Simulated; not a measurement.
# 1T-CoCl₂ monolayer from above and from the side

1T-CoCl₂ monolayer; a = 3.325 Å in the plane. Cell and atoms were relaxed with PBEsol with D3(BJ) dispersion.

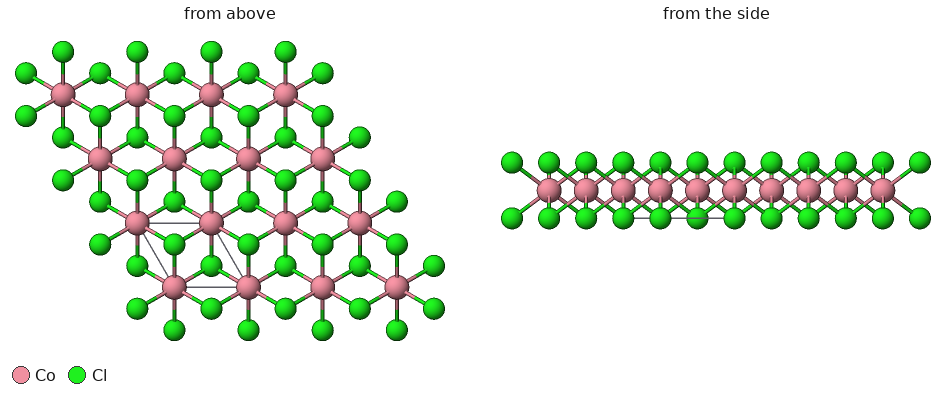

From bottom to top the planes hold Cl, Co, Cl, and the layer measures 2.50 Å from the lowest to the highest nuclei. Around each Co lie six Cl, at the corners of an octahedron, 2.29 Å away. Seen from above, the upper and lower neighbours of Co show at different places, turned by about 60°, which tells the octahedron from a prism.

Run time: 51 s on 4 threads of Intel Xeon Platinum 8488C (Sapphire Rapids), shared host (cell relaxation, PBEsol-D3(BJ), spin-polarised, CoCl2, 3 atoms, k-mesh 12×12×1, cutoff 420 eV).
